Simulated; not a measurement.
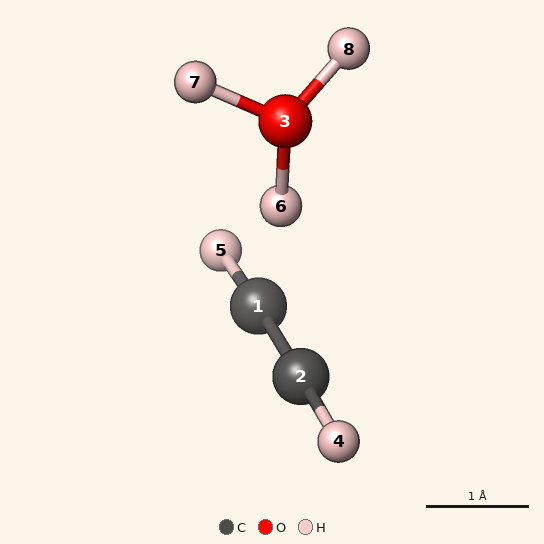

Atoms carry their numbers in the input. The species has charge +1 and is a spin singlet. The geometry was computed by an optimisation with PBE-D4/def2-SVP. No frequency run is at hand to confirm it as a minimum.

Give these bond angles: C2–C1–H5, C1–C2–H4, H6–O3–H7, H7–O3–H8.

```json
{"angle": "C2–C1–H5", "degrees": "175.7"}
{"angle": "C1–C2–H4", "degrees": "178.4"}
{"angle": "H6–O3–H7", "degrees": "113.2"}
{"angle": "H7–O3–H8", "degrees": "109.8"}
```

Time and hardware: a run of the calculation behind this (8 atoms in its input) needed 39 s on 2 threads of Intel Xeon Platinum 8259CL. The host was shared with other jobs. The program was a development build.
